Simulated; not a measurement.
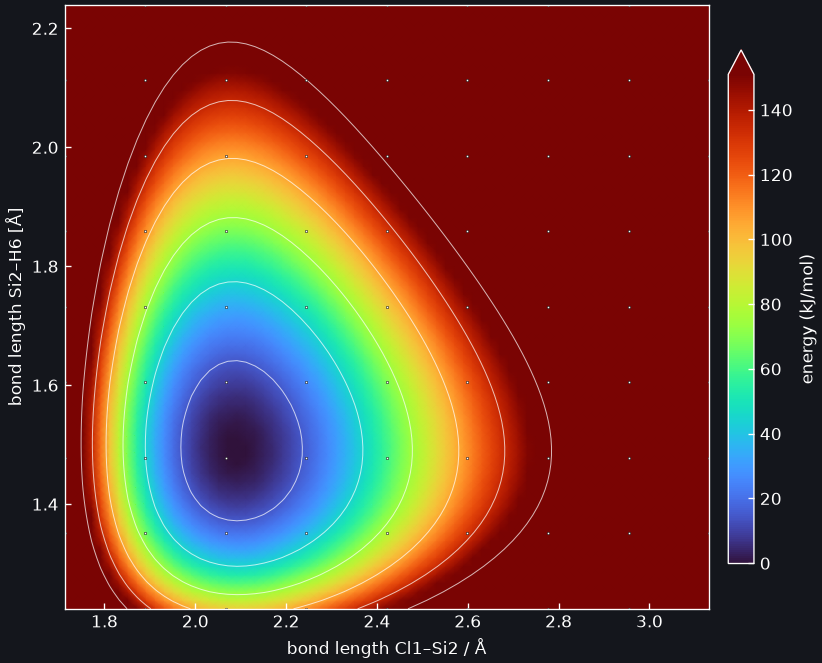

CH₅BClNSi, SMILES Cl[SiH2]B1CN1. 
- The first coordinate is: bond length Cl1–Si2; the second: bond length Si2–H6.
- Nothing is relaxed (all other coordinates rigid).
- Grid: 9 × 9 points.
- Points are written as (first, second).
- Energies: kJ/mol, counted from the relaxed molecule at the same level.
- The reference is spin-restricted, which grows unreliable where a bond is stretched far.
- Level of theory: RKS r2SCAN-D4/def2-SVP.

Drawn: a smooth colour map with a few white contour lines, dots at the grid points, one colour for all values above the top of the scale. Between grid points the surface is interpolated.

Question: Where is the minimum, and how stiff is the well along each coordinate?

Answer: The interpolated minimum is at bond length Cl1–Si2 ≈ 2.086 Å, bond length Si2–H6 ≈ 1.493 Å. The curvatures there are about 17 eV/Å² and 17 eV/Å², with a cross term of about 0 eV/Å². Round the minimum the contours are nearly round: the two directions are equally stiff and uncoupled. (1 eV is 96.5 kJ/mol.)

Timing: the run behind this (10 atoms in its input) took 12 min on one thread of Arm Neoverse V1. Command: `dft run input.yaml --threads 1 --pin off --max-ram 2560MiB --backend cpu --events-out ev --progress --plain --runs-dir out`. The host was shared, so the time is rough. The program was a development build.
